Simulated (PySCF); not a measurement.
C₅H₅O, charge +1, SMILES `c1cc[o+]cc1`.

Method: PBE0/def2-SVP; geometry: GFN2-xTB; program: PySCF. No frequency check shows the geometry to be a minimum.

Input

```python
import numpy as np
from pyscf import gto, scf, dft
from pyscf.prop import nmr
from pyscf.data import nist

def solve(mol, dm0=None, hcore=None):
    mf = (dft.UKS if mol.spin else dft.RKS)(mol, xc='pbe0')
    mf.grids.level = 3
    mf.conv_tol, mf.max_cycle = 1e-8, 80
    if hcore is not None:
        mf.get_hcore = lambda *args: hcore
    mf.kernel(dm0)
    if not mf.converged:
        mf = mf.newton().run(mf.mo_coeff, mf.mo_occ, max_cycle=30)
    assert mf.converged, 'SCF not converged'
    return mf

mol = gto.M(atom='''
C     -0.00038     1.39937     0.00000
C     -1.20143     0.69007     0.00000
C     -1.14039    -0.68850     0.00000
O      0.00036    -1.32806     0.00000
C      1.14076    -0.68789     0.00000
C      1.20107     0.69071     0.00000
H     -0.00067     2.47999     0.00000
H     -2.15509     1.19448     0.00000
H     -2.01097    -1.33460     0.00000
H      2.01169    -1.33353     0.00000
H      2.15446     1.19563     0.00000
''', basis='def2-svp', charge=1, spin=0, verbose=4)
mf = solve(mol)
vxc = nmr.rks.get_vxc_giao  # smaller grid blocks
nmr.rks.get_vxc_giao = lambda *a, **k: vxc(*a, **{**k, 'max_memory': 300})
calc = nmr.RKS(mf)
calc.cphf = True
nuclei = calc.kernel()
mo1 = calc.mo10
# ring centres and points 1 angstrom above and below them
points = np.array([
    [-0.0000, 0.0126, 0.0000],
    [-0.0000, 0.0126, 1.0000],
    [-0.0000, 0.0126, -1.0000],
]) / nist.BOHR
mol.atom_coord = lambda i, unit='Bohr': points[i]
idx = range(len(points))
sigma = (calc.dia(shielding_nuc=idx) + calc.para(mo10=mo1, shielding_nuc=idx)[0]) * nist.ALPHA**2 * 1e6
for p, t in zip(points, sigma):
    print('NICS at %8.4f %8.4f %8.4f  %8.2f ppm' % (*(p * nist.BOHR), -t.trace() / 3))
occ = mf.mo_coeff[:, mf.mo_occ > 0]
dm1 = np.array([mf.mo_coeff @ (2 * x) @ occ.T for x in mo1])
np.savez('result.npz', sigma=sigma, nuclei=nuclei, dm0=mf.make_rdm1(), dm1=dm1, e=mf.e_tot, eps=mf.mo_energy, occ=mf.mo_occ)
```

Command:

```sh
OMP_NUM_THREADS=1 python input.py
```

The run took 29 s on 1 thread of Intel(R) Xeon(R) Platinum 8375C CPU @ 2.90GHz (Ice Lake) (shared host), peak memory 0.66 GiB.

The script gives the values at the ring points; maps and scans were evaluated afterwards from its response orbitals, outside that time.

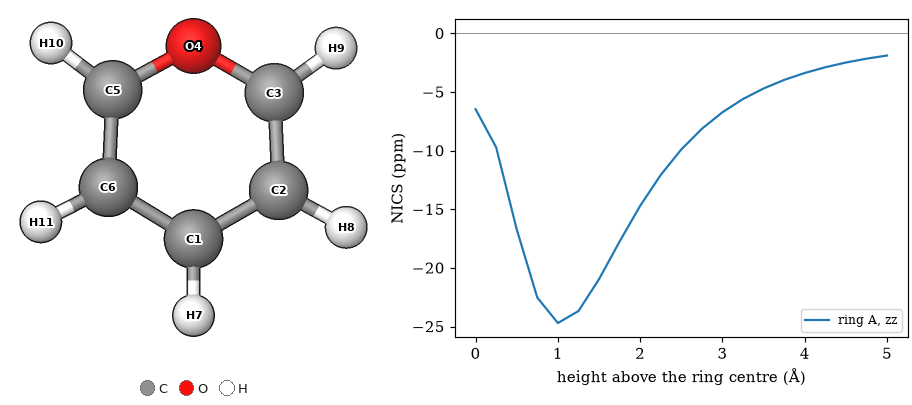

GIAO NICS scans along the ring normals; ring A: 6-membered ring C1/C2/C3/O4/C5/C6.

Question: Read the scans.

Answer: Ring A is strongly diatropic (aromatic): NICSzz reaches −24.7 ppm at 1.00 Å; NICS(0) = −6.1, NICS(1) = −9.8, NICS(1)zz = −24.7 ppm.
